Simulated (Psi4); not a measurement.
# Si3NH9 (SMILES [SiH3]N([SiH3])[SiH3]): MP2/cc-pVTZ (density fitting with def2-universal-jkfit, density fitting for correlation, sweep point 3)

What is the vertical singlet–triplet gap of Si3NH9 at MP2/cc-pVTZ (density fitting with def2-universal-jkfit, density fitting for correlation, sweep point 3)? 

The calculation is run with Psi4 1.11.

2 further runs of the same task are left out: 2 set aside as unsound or not needed. Runs told in other sessions of the task aren't counted.

### 1 Starting point

The species is Si3NH9 (13 atoms), meant as a singlet with charge 0. SMILES: `[SiH3]N([SiH3])[SiH3]`. The coordinates come from a PBE0-D4/def2-TZVP relaxation.

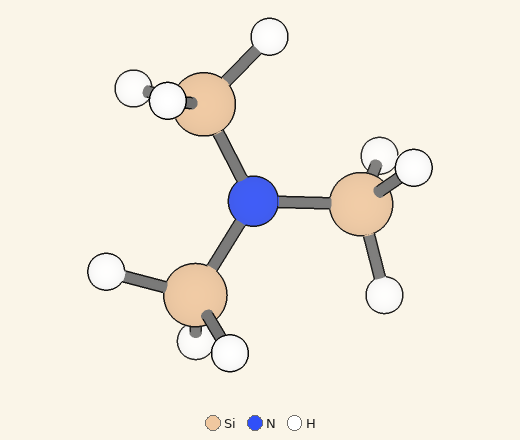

The structure, seen from a chosen angle (silicon light orange, nitrogen blue, hydrogen white).

### 2 A single-point energy at MP2/cc-pVTZ (density fitting with def2-universal-jkfit, density fitting for correlation, sweep point 3)

calc.in

```
memory 1.6 GB

molecule {
  0 1
  Si    -0.98161824     2.72258512    -1.54173306
  N     -0.00130391    -0.00017008     0.00066140
  Si     1.48317045     0.21176271     2.91694345
  Si    -0.50189236    -2.93457460    -1.37471906
  H     -2.16961346     1.92614115    -3.96220766
  H     -2.85868320     4.14930945    -0.01358713
  H      1.18268510     4.42859207    -2.08888436
  H      0.03811578    -1.14834877     4.90593689
  H      4.07825574    -0.86139386     2.82865545
  H      1.63038011     2.94013039     3.57951923
  H     -3.23857484    -3.42707502    -1.77689058
  H      0.53972468    -4.86625264     0.38257505
  H      0.79933525    -3.14070592    -3.85630741
  units au
  symmetry c1
}

set globals {
  basis cc-pVTZ
  puream true
  scf_type df
  num_frozen_docc 16
  df_basis_scf def2-universal-jkfit
}

energy("mp2")
```

On the command line:

```bash
$ psi4 -i calc.in -o calc.out -n 1
```

calc.out:

```text
Psi4 1.11 release

   => Loading Basis Set <=

    Name: CC-PVTZ
    Role: ORBITAL
    Keyword: BASIS

         ---------------------------------------------------------
                                   SCF
                              RHF Reference
                        1 Threads,   1525 MiB Core
         ---------------------------------------------------------

  ==> Geometry <==

    Molecular point group: c1
    Full point group: C1

    Geometry (in Bohr), charge = 0, multiplicity = 1:

       Center              X                  Y                   Z               Mass
    ------------   -----------------  -----------------  -----------------  -----------------
         SI          -0.981373976657     2.722662930114    -1.541936862136    27.976926534650
         N           -0.001059646657    -0.000092269886     0.000457597864    14.003074004430
         SI           1.483414713343     0.211840520114     2.916739647864    27.976926534650
         SI          -0.501648096657    -2.934496789886    -1.374922862136    27.976926534650
         H           -2.169369196657     1.926218960114    -3.962411462136     1.007825032230
         H           -2.858438936657     4.149387260114    -0.013790932136     1.007825032230
         H            1.182929363343     4.428669880114    -2.089088162136     1.007825032230
         H            0.038360043343    -1.148270959886     4.905733087864     1.007825032230
         H            4.078500003343    -0.861316049886     2.828451647864     1.007825032230
         H            1.630624373343     2.940208200114     3.579315427864     1.007825032230
         H           -3.238330576657    -3.426997209886    -1.777094382136     1.007825032230
         H            0.539968943343    -4.866174829886     0.382371247864     1.007825032230
         H            0.799579513343    -3.140628109886    -3.856511212136     1.007825032230

  Running in c1 symmetry.

  Rotational constants: A =      0.10378  B =      0.10377  C =      0.05485 [cm^-1]
  Rotational constants: A =   3111.11123  B =   3110.82941  C =   1644.24848 [MHz]
  Nuclear repulsion =  292.486262596805659

  Charge       = 0
  Multiplicity = 1
  Electrons    = 58
  Nalpha       = 29
  Nbeta        = 29

  ==> Algorithm <==

  SCF Algorithm Type is DF.
  DIIS enabled.
  MOM disabled.
  Fractional occupation disabled.
  Guess Type is SAD.
  Energy threshold   = 1.00e-08
  Density threshold  = 1.00e-08
  Integral threshold = 1.00e-12

  ==> Primary Basis <==

  Basis Set: CC-PVTZ
    Blend: CC-PVTZ
    Number of shells: 100
    Number of basis functions: 258
    Number of Cartesian functions: 287
    Spherical Harmonics?: true
    Max angular momentum: 3

   => Loading Basis Set <=

    Name: DEF2-UNIVERSAL-JKFIT
    Role: JKFIT
    Keyword: DF_BASIS_SCF

  ==> Integral Setup <==

  DFHelper Memory: AOs need 0.311 GiB; user supplied 1.118 GiB.
  SCF_SUBTYPE=INCORE selected. In-core MEM_DF algorithm will be used.
  Using in-core AOs.

  ==> MemDFJK: Density-Fitted J/K Matrices <==

    J tasked:                   Yes
    K tasked:                   Yes
    wK tasked:                   No
    Memory [MiB]:              1144
    Algorithm:                 Core
    Schwarz Cutoff:           1E-12
    Mask sparsity (%):       4.8945
    Fitting Condition:        1E-10

   => Auxiliary Basis Set <=

  Basis Set: DEF2-UNIVERSAL-JKFIT
    Blend: DEF2-UNIVERSAL-JKFIT
    Number of shells: 193
    Number of basis functions: 623
    Number of Cartesian functions: 738
    Spherical Harmonics?: true
    Max angular momentum: 4

  Minimum eigenvalue in the overlap matrix is 1.6201072358E-03.
  Reciprocal condition number of the overlap matrix is 2.4416240044E-04.
    Using symmetric orthogonalization.

  ==> Pre-Iterations <==

  SCF Guess: Superposition of Atomic Densities via on-the-fly atomic UHF (no occupation information).

   -------------------------
    Irrep   Nso     Nmo
   -------------------------
     A        258     258
   -------------------------
    Total     258     258
   -------------------------

  ==> Iterations <==

                           Total Energy        Delta E     RMS |[F,P]|

   @DF-RHF iter SAD:  -925.97962240740242   -9.25980e+02   0.00000e+00
   @DF-RHF iter   1:  -926.46512932500593   -4.85507e-01   1.94324e-03 DIIS/ADIIS
   @DF-RHF iter   2:  -926.56648719745294   -1.01358e-01   1.21788e-03 DIIS/ADIIS
   @DF-RHF iter   3:  -926.61187302778364   -4.53858e-02   2.18371e-04 DIIS/ADIIS
   @DF-RHF iter   4:  -926.61475480865420   -2.88178e-03   3.30073e-05 DIIS
   @DF-RHF iter   5:  -926.61484268670506   -8.78781e-05   6.80001e-06 DIIS
   @DF-RHF iter   6:  -926.61484751587136   -4.82917e-06   1.27733e-06 DIIS
   @DF-RHF iter   7:  -926.61484768835112   -1.72480e-07   2.61951e-07 DIIS
   @DF-RHF iter   8:  -926.61484769556046   -7.20934e-09   5.93676e-08 DIIS
   @DF-RHF iter   9:  -926.61484769589345   -3.32989e-10   1.08556e-08 DIIS
   @DF-RHF iter  10:  -926.61484769590709   -1.36424e-11   1.75911e-09 DIIS
  Energy and wave function converged.

  ==> Post-Iterations <==

    Orbital Energies [Eh]
    ---------------------

    Doubly Occupied:

       1A    -68.794339     2A    -68.794333     3A    -68.794326
       4A    -15.535158     5A     -6.140142     6A     -6.140134
       7A     -6.140128     8A     -4.246781     9A     -4.246774
      10A     -4.246769    11A     -4.246465    12A     -4.246428
      13A     -4.246422    14A     -4.246238    15A     -4.246228
      16A     -4.246223    17A     -1.132770    18A     -0.745505
      19A     -0.745498    20A     -0.672837    21A     -0.553507
      22A     -0.553498    23A     -0.546977    24A     -0.484333
      25A     -0.484305    26A     -0.477602    27A     -0.477590
      28A     -0.469056    29A     -0.397369

    Virtual:

      30A      0.110515    31A      0.152587    32A      0.160968
      33A      0.160990    34A      0.166051    35A      0.166069
      36A      0.167964    37A      0.173011    38A      0.173024
      39A      0.215392    40A      0.221734    41A      0.221746
      42A      0.289516    43A      0.294584    44A      0.294608
      45A      0.309932    46A      0.309948    47A      0.329895
      48A      0.350928    49A      0.350941    50A      0.374859
      51A      0.395674    52A      0.396582    53A      0.396592
      54A      0.402135    55A      0.410547    56A      0.410560
      57A      0.461688    58A      0.476881    59A      0.476898
      60A      0.491626    61A      0.491648    62A      0.520639
      63A      0.530501    64A      0.568197    65A      0.568232
      66A      0.594104    67A      0.594108    68A      0.628388
      69A      0.731850    70A      0.731902    71A      0.732508
      72A      0.732544    73A      0.739637    74A      0.768377
      75A      0.815838    76A      0.843982    77A      0.844002
      78A      0.865365    79A      0.866200    80A      0.866252
      81A      0.914914    82A      0.934870    83A      0.953015
      84A      0.953039    85A      0.953637    86A      0.953688
      87A      1.063707    88A      1.063724    89A      1.069633
      90A      1.069643    91A      1.074270    92A      1.081908
      93A      1.106159    94A      1.174943    95A      1.174990
      96A      1.186634    97A      1.200764    98A      1.234175
      99A      1.234205   100A      1.236518   101A      1.236536
     102A      1.251755   103A      1.261943   104A      1.266314
     105A      1.266338   106A      1.316510   107A      1.319259
     108A      1.319314   109A      1.340332   110A      1.355004
     111A      1.355075   112A      1.404206   113A      1.414085
     114A      1.414111   115A      1.468174   116A      1.469258
     117A      1.469290   118A      1.495314   119A      1.495600
     120A      1.495631   121A      1.565828   122A      1.570276
     123A      1.570359   124A      1.570474   125A      1.570511
     126A      1.669596   127A      1.672722   128A      1.685171
     129A      1.685185   130A      1.695050   131A      1.695110
     132A      1.739530   133A      1.741073   134A      1.741086
     135A      1.777198   136A      1.809306   137A      1.809347
     138A      1.830578   139A      1.830592   140A      1.863505
     141A      1.885244   142A      1.936680   143A      1.942483
     144A      1.942520   145A      2.110006   146A      2.110033
     147A      2.315607   148A      2.323627   149A      2.323665
     150A      2.671777   151A      2.683139   152A      2.683206
     153A      2.683684   154A      2.767438   155A      2.767462
     156A      2.876346   157A      2.876386   158A      2.882277
     159A      3.161801   160A      3.161831   161A      3.176105
     162A      3.176237   163A      3.190695   164A      3.329233
     165A      3.330175   166A      3.366184   167A      3.366247
     168A      3.441267   169A      3.460637   170A      3.460673
     171A      3.499078   172A      3.510238   173A      3.511588
     174A      3.511599   175A      3.532030   176A      3.532047
     177A      3.587727   178A      3.647601   179A      3.647632
     180A      3.652107   181A      3.674649   182A      3.674691
     183A      3.709180   184A      3.709227   185A      3.725009
     186A      3.730207   187A      3.866449   188A      3.866567
     189A      3.876031   190A      3.876086   191A      3.877661
     192A      3.890318   193A      3.922869   194A      3.923046
     195A      3.939806   196A      3.944631   197A      3.944705
     198A      3.972635   199A      3.972684   200A      3.975965
     201A      3.977332   202A      4.022025   203A      4.044194
     204A      4.044269   205A      4.048228   206A      4.051204
     207A      4.051314   208A      4.174615   209A      4.184646
     210A      4.184703   211A      4.198907   212A      4.235777
     213A      4.242490   214A      4.242516   215A      4.258213
     216A      4.258322   217A      4.322607   218A      4.322807
     219A      4.322839   220A      4.331860   221A      4.331882
     222A      4.372975   223A      4.373056   224A      4.389597
     225A      4.429447   226A      4.493509   227A      4.493528
     228A      4.537332   229A      4.540682   230A      4.540776
     231A      4.577945   232A      4.578032   233A      4.594856
     234A      4.616842   235A      4.616974   236A      4.617061
     237A      4.708578   238A      4.712663   239A      4.712693
     240A      4.815155   241A      4.892853   242A      4.892868
     243A      4.907394   244A      4.976461   245A      4.976480
     246A      4.983636   247A      4.985990   248A      4.997599
     249A      4.997640   250A      5.465836   251A      5.465848
     252A      5.506270   253A      5.788728   254A      5.788801
     255A      6.166445   256A      6.166634   257A      6.444124
     258A      8.602014

    Final Occupation by Irrep:
              A
    DOCC [    29 ]
    NA   [    29 ]
    NB   [    29 ]

  @DF-RHF Final Energy:  -926.61484769590709

   => Energetics <=

    Nuclear Repulsion Energy =            292.4862625968056591
    One-Electron Energy =               -1865.6067525574744650
    Two-Electron Energy =                 646.5056422647616046
    Total Energy =                       -926.6148476959070877

Computation Completed

Properties will be evaluated at   0.000000,   0.000000,   0.000000 [a0]

Properties computed using the SCF density matrix

 Multipole Moments:

 ------------------------------------------------------------------------------------
     Multipole            Electronic (a.u.)      Nuclear  (a.u.)        Total (a.u.)
 ------------------------------------------------------------------------------------

 L = 1.  Multiply by 2.5417464519 to convert [e a0] to [Debye]
 Dipole X            :         -0.0016578            0.0019030            0.0002451
 Dipole Y            :         -0.0006994            0.0005445           -0.0001549
 Dipole Z            :          0.0018148           -0.0015026            0.0003121
 Magnitude           :                                                    0.0004260

 ------------------------------------------------------------------------------------

	total time  =          6 seconds =       0.10 minutes

  //>>>>>>>>>>>>>>>>>>>>>>>>>>>>>>>>>>>//
  //               DFMP2               //
  //<<<<<<<<<<<<<<<<<<<<<<<<<<<<<<<<<<<//

   => Loading Basis Set <=

    Name: (CC-PVTZ AUX)
    Role: RIFIT
    Keyword: DF_BASIS_MP2

	 --------------------------------------------------------
	                          DF-MP2
	      2nd-Order Density-Fitted Moller-Plesset Theory
	              RMP2 Wavefunction,   1 Threads

	 --------------------------------------------------------

   => Auxiliary Basis Set <=

  Basis Set: (CC-PVTZ AUX)
    Blend: CC-PVTZ-RI
    Number of shells: 209
    Number of basis functions: 717
    Number of Cartesian functions: 884
    Spherical Harmonics?: true
    Max angular momentum: 4

	 --------------------------------------------------------
	                 NBF =   258, NAUX =   717
	 --------------------------------------------------------
	   CLASS    FOCC     OCC    AOCC    AVIR     VIR    FVIR
	   PAIRS      16      29      13     229     229       0
	 --------------------------------------------------------

	-----------------------------------------------------------
	 ==================> DF-MP2 Energies <====================
	-----------------------------------------------------------
	 Reference Energy          =    -926.6148476959070877 [Eh]
	 Singles Energy            =      -0.0000000000000000 [Eh]
	 Same-Spin Energy          =      -0.1075929668862874 [Eh]
	 Opposite-Spin Energy      =      -0.4870908365383742 [Eh]
	 Correlation Energy        =      -0.5946838034246615 [Eh]
	 Total Energy              =    -927.2095314993317743 [Eh]
	-----------------------------------------------------------
	 ================> DF-SCS-MP2 Energies <==================
	-----------------------------------------------------------
	 SCS Same-Spin Scale       =       0.3333333333333333 [-]
	 SCS Opposite-Spin Scale   =       1.2000000000000000 [-]
	 SCS Same-Spin Energy      =      -0.0358643222954291 [Eh]
	 SCS Opposite-Spin Energy  =      -0.5845090038460490 [Eh]
	 SCS Correlation Energy    =      -0.6203733261414781 [Eh]
	 SCS Total Energy          =    -927.2352210220485631 [Eh]
	-----------------------------------------------------------

	total time  =          1 seconds =       0.02 minutes

    Psi4 run time: 0:00:06.71
```

Wall time 7.5 s (1 thread of AMD EPYC 9R45 (Zen 5), shared host); peak memory 0.68 GiB.

(Continued in part 2 of 2.)
